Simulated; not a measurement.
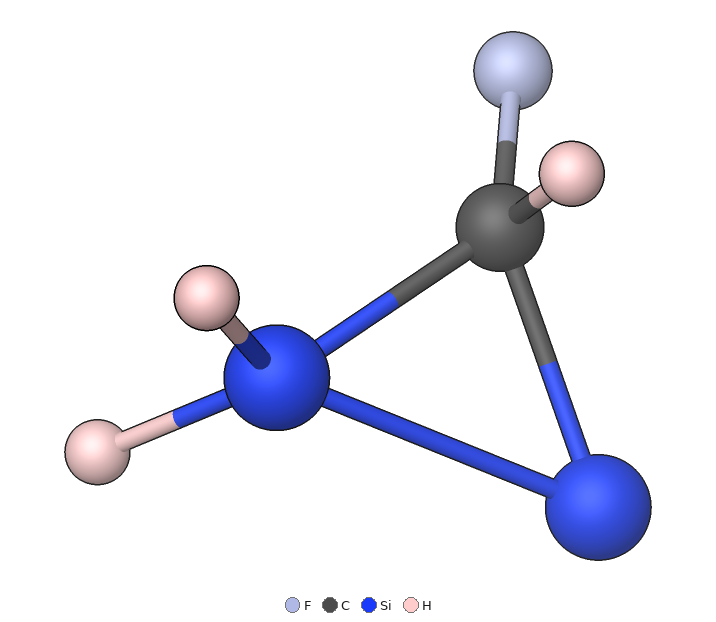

Rendered structure (ball-and-stick style).

The computed structure is the end point of a PBE0-D4/def2-TZVP optimisation. No frequency run is at hand to confirm it as a minimum.

### Give the formula.

CH₃FSi₂, 7 atoms: 1 carbon, 3 hydrogen, 1 fluorine and 2 silicon.

### Which point group does it belong to?

C1.

### How many atoms are distinct by symmetry?

7: 1 F, 1 C, 1 Si, 1 Si, 1 H, 1 H, 1 H.

### How many bonds of each kind are drawn?

2 C–Si, 2 Si–H, 1 C–F, 1 C–H, 1 Si–Si. Sticks follow a distance rule.

The PBE0-D4/def2-TZVP run behind this (7 atoms in its input) took 43 s of wall time on 2 threads of Arm Neoverse V1. The host was shared, and the program was a development build.
